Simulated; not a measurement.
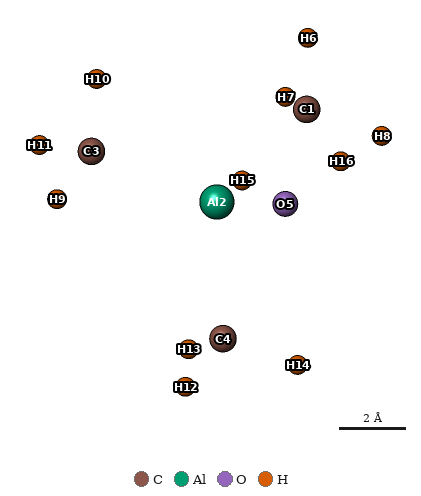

Fig. 1: The structure (ball-and-stick view, seen at a tilt; atoms are numbered from 1 in the order of the input). Sticks are drawn by distance; a stretched bond gets none, so the picture shows separate pieces.

# C$_{3}$H$_{11}$AlO: energy and gradient calculation

- system: C$_{3}$H$_{11}$AlO
- method: BCCD/SBKJC-VDZ, RHF, core potentials SBKJC-VDZ

The run did not end well.

Input:
```yaml
crystal:
  periodic: [false, false, false]
  atoms:
    - symbol: C
      position_ang: [-1.403556, 1.590842, -3.767962]
    - symbol: Al
      position_ang: [0.188276, -0.309166, -0.188276]
    - symbol: C
      position_ang: [3.737646, 1.439614, 1.629056]
    - symbol: C
      position_ang: [-0.463650, -4.556508, 0.313566]
    - symbol: O
      position_ang: [-2.790128, 1.492986, 2.700698]
    - symbol: H
      position_ang: [-1.288650, 3.999776, -3.710850]
    - symbol: H
      position_ang: [-0.151910, 0.912208, -5.713972]
    - symbol: H
      position_ang: [-3.694262, 0.980320, -4.218984]
    - symbol: H
      position_ang: [4.055810, 0.756580, 3.921632]
    - symbol: H
      position_ang: [3.756060, 3.851342, 1.577466]
    - symbol: H
      position_ang: [5.723366, 0.734998, 0.456720]
    - symbol: H
      position_ang: [-0.036520, -5.291484, 2.567818]
    - symbol: H
      position_ang: [0.999042, -5.833674, -1.116016]
    - symbol: H
      position_ang: [-2.714162, -5.212614, -0.242396]
    - symbol: H
      position_ang: [-1.779448, 2.688202, 4.130676]
    - symbol: H
      position_ang: [-4.137914, 2.756556, 1.660780]
basis:
  gaussian:
    orbitals: SBKJC-VDZ.json
    fitting: {mean_field: def2-universal-jfit.json, correlation: aug-cc-pVTZ-rifit.json}
hamiltonian:
  pseudopotentials: {relativity: none}
correlation:
  method: bccd
output: {forces: true}
```

Hardware: 1 thread of Arm Neoverse V2, 24 GiB of memory available, shared host.

Launched with:
```bash
dft run job.yaml --threads 1 --pin off --max-ram 3480MiB --events-out events.jsonl --progress --plain --runs-dir runs
```

The program's output:
```
Functional definition: HF
  name "HF"
  exchange = exact_x
  correlation = 0
368 factors; integrals over basis functions are off by at most 8.9e-2 eV
1077 factors; integrals over basis functions are off by at most 1.6e-3 eV
mean field evaluation 1: about -1011.9186 eV, gradient 6.1e1 eV
mean field evaluation 2: about -905.6630 eV, gradient 1.4e2 eV
mean field evaluation 4: about -1024.4050 eV, gradient 2.5e1 eV
mean field evaluation 8: about -1027.9801 eV, gradient 1.1e0 eV
mean field evaluation 16: about -1028.0097 eV, gradient 8.7e-3 eV
mean field evaluation 32: about -1028.0038 eV, gradient 1.6e-1 eV
mean field evaluation 64: about -1027.6201 eV, gradient 1.0e1 eV
mean field evaluation 96: about -1027.9396 eV, gradient 4.6e-5 eV
mean field evaluation 128: about -1027.9368 eV, gradient 1.1e-1 eV
mean field evaluation 160: about -1020.2994 eV, gradient 3.9e0 eV
mean field evaluation 192: about -1026.0752 eV, gradient 3.4e0 eV
mean field evaluation 224: about -1025.8655 eV, gradient 3.4e0 eV
mean field evaluation 256: about -1021.4569 eV, gradient 7.2e0 eV
mean field evaluation 288: about -1022.9505 eV, gradient 3.8e0 eV
mean field evaluation 320: about -1027.9156 eV, gradient 3.7e-1 eV
mean field evaluation 352: about -1027.4547 eV, gradient 2.1e0 eV
mean field evaluation 384: about -1010.9353 eV, gradient 6.9e1 eV
mean field evaluation 416: about -1027.0833 eV, gradient 6.1e0 eV
mean field -1028.00973427 eV, -37.7786609245 hartree, gradient 2.5e-6 eV, S^2 0.000000; 15 other end points of the search recorded, 0 dependent functions left out; unrestricted orbitals would lower it
mean field evaluation 448: about -1056.7039 eV, gradient 9.7e-2 eV
mean field evaluation 480: about -1027.9924 eV, gradient 4.3e-1 eV
mean field evaluation 512: about -1044.0530 eV, gradient 1.8e1 eV
mean field evaluation 544: about -1057.4944 eV, gradient 7.0e-1 eV
mean field evaluation 576: about -1028.0097 eV, gradient 7.3e-3 eV
mean field evaluation 608: about -1031.8866 eV, gradient 9.0e0 eV
mean field evaluation 640: about -1057.7998 eV, gradient 1.9e-2 eV
mean field evaluation 672: about -1057.4864 eV, gradient 8.5e-1 eV
mean field evaluation 704: about -1057.7415 eV, gradient 6.1e-1 eV
mean field evaluation 736: about -1025.7070 eV, gradient 1.4e1 eV
mean field evaluation 768: about -1057.8233 eV, gradient 3.0e-1 eV
mean field evaluation 800: about -1057.4614 eV, gradient 1.5e-1 eV
mean field evaluation 832: about -1057.6089 eV, gradient 1.5e0 eV
mean field evaluation 864: about -1027.0377 eV, gradient 4.9e0 eV
mean field evaluation 896: about -1028.0097 eV, gradient 1.6e-4 eV
mean field evaluation 928: about -1028.0094 eV, gradient 5.2e-2 eV
mean field evaluation 960: about -1027.8330 eV, gradient 9.4e-1 eV
determinant -1028.00973427 eV, -37.7786609245 hartree, with singles and doubles -1057.63384561 eV, -38.8673269363 hartree
determinant -1027.93960551 eV, -37.7760837402 hartree, with singles and doubles -1057.56206589 eV, -38.8646890800 hartree
determinant -1027.93736269 eV, -37.7760013178 hartree, with singles and doubles -1057.47764407 eV, -38.8615866354 hartree
determinant -1027.56903049 eV, -37.7624653592 hartree, with singles and doubles -1057.03674890 eV, -38.8453840370 hartree
determinant -1027.55921737 eV, -37.7621047337 hartree, with singles and doubles -1056.98912210 eV, -38.8436337840 hartree
determinant -1027.52611228 eV, -37.7608881441 hartree, with singles and doubles -1056.70787116 eV, -38.8332980027 hartree
determinant -1027.43530704 eV, -37.7575511132 hartree, with singles and doubles -1056.69702489 eV, -38.8328994099 hartree
```

What the run reported:

```json
{"quantity": "outcome", "value": "stopped at the time limit"}
{"quantity": "wall time", "value": "80 s"}
{"quantity": "peak memory", "value": "0.25 GiB"}
```

Some settings of this run were drawn to be unusual or wrong (scale set to 2.2 (from 1)). The run was cut off by its time limit, so the output is incomplete.
